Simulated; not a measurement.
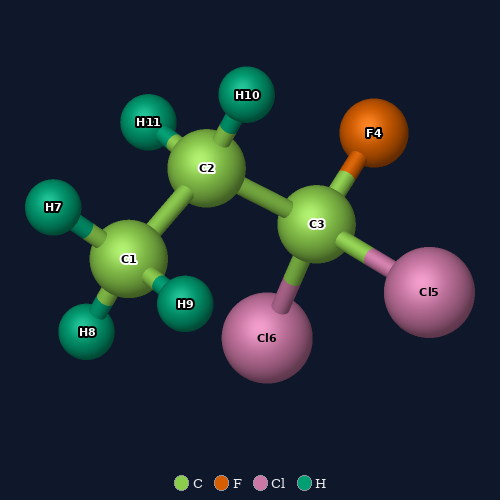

The system is C₃H₅Cl₂F (SMILES CCC(F)(Cl)Cl) with the probe Li+; the picture shows it without the atoms that are moved over the map. 
- The probe is moved over the molecule's main plane.
- The first coordinate is: x of the probe's Li atom; the second: y of the probe's Li atom.
- Nothing is relaxed (molecule and probe rigid).
- The grid has 21 × 17 points. At 69 points there is no value (left out of the scan, as a rule where atoms come close).
- Points are written as (first, second).
- All energies are given in kJ/mol relative to molecule and probe far apart, each relaxed in its own basis (no counterpoise correction).
- Level of theory: RHF/def2-SVP.

Range: x of the probe's Li atom from −6.10 to 6.10 Å; y of the probe's Li atom from −4.88 to 4.88 Å.

Predict the map.

Answer. The lowest grid point is at (−3.05 Å, −0.61 Å) [nearest 1 F at 2.13 Å], −106 kJ/mol from molecule and probe far apart, each relaxed in its own basis (no counterpoise correction). The same energy is found at (−3.05 Å, 0.61 Å) [nearest 1 F at 2.13 Å]. The highest grid point, (2.44 Å, 1.83 Å) [nearest 1 H at 1.30 Å], lies 167 kJ/mol above the lowest.

```csv
"y of the probe's Li atom ↓, x of the probe's Li atom →",−5.49,−4.27,−3.05,−1.83,−0.61,0.61,1.83,3.05,4.27,5.49
4.27,−13,−19,−30,−44,−47,−33,−11,2,6,7
3.05,−18,−33,−64,−73,–,−58,−31,−6,4,8
1.83,−23,−47,−95,–,–,–,48,5,−6,6
0.61,−26,−54,−106,–,–,–,–,–,32,3
−0.61,−26,−54,−106,–,–,–,–,–,33,3
−1.83,−23,−47,−95,–,–,–,48,5,−6,6
−3.05,−18,−33,−64,−73,–,−58,−31,−5,4,8
−4.27,−13,−19,−30,−44,−47,−32,−11,2,6,7
```

The table holds every second grid line.

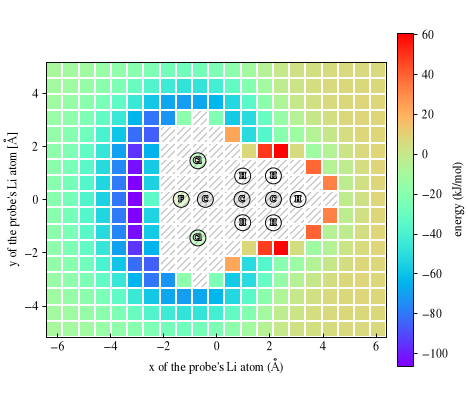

The picture shows one coloured cell a grid point, labelled circles for the molecule's atoms, projected on the plane, hatched blanks where no value was computed.

Each point was launched as `dft run input.yaml --threads 1 --pin off --max-ram 2560MiB --backend cpu --events-out ev --progress --plain --runs-dir out`. The whole map (288 points run) took 17 min on 1 thread of Arm Neoverse V2, with other jobs on the host.
